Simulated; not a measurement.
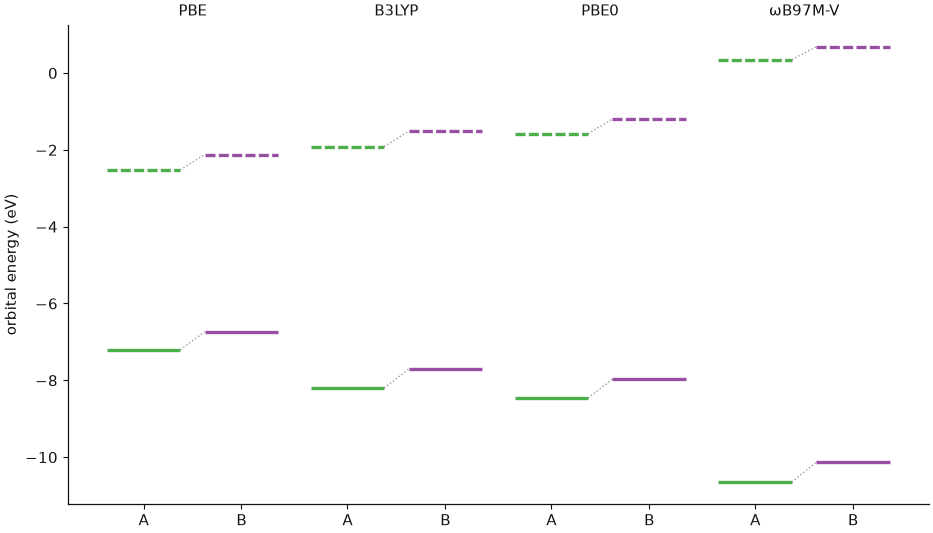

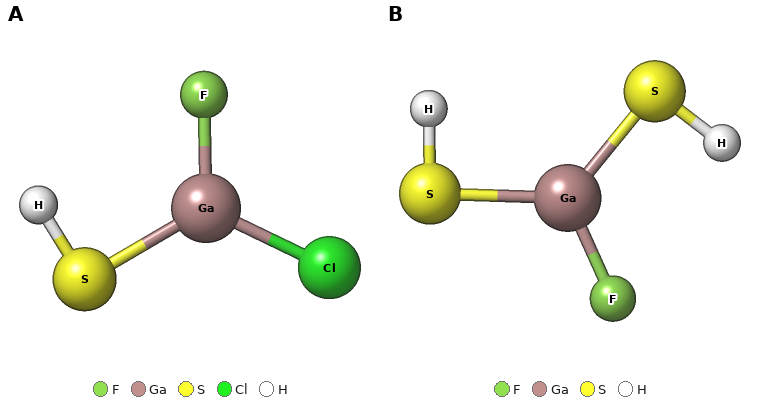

One change: A, GaHSClF (SMILES [F][Ga]([SH])[Cl]), becomes B, GaH₂S₂F (SMILES [F][Ga]([SH])[SH]). Cl on Ga is replaced by SH. HOMO (solid) and LUMO (dashed) computed in def2-TZVPP at PBE0-D4/def2-TZVP geometries, both minima by their frequencies, gas phase. Empty levels above zero depend strongly on the basis.

### What does the change do to HOMO and LUMO?

PBE: the HOMO rises by 0.47 eV, the LUMO rises by 0.40 eV, and the separation goes from 4.68 to 4.61 eV. B3LYP: the HOMO rises by 0.50 eV, the LUMO rises by 0.40 eV, and the separation goes from 6.29 to 6.19 eV. PBE0: the HOMO rises by 0.49 eV, the LUMO rises by 0.38 eV, and the separation goes from 6.88 to 6.78 eV. ωB97M-V: the HOMO rises by 0.52 eV, the LUMO rises by 0.33 eV, and the separation goes from 11.00 to 10.81 eV.

### Do the functionals agree on the effect?

They agree on the direction for both levels; the HOMO shift lies between 0.47 and 0.52 eV and the LUMO shift between 0.33 and 0.40 eV, while the separations themselves differ by up to 6.3 eV between functionals.
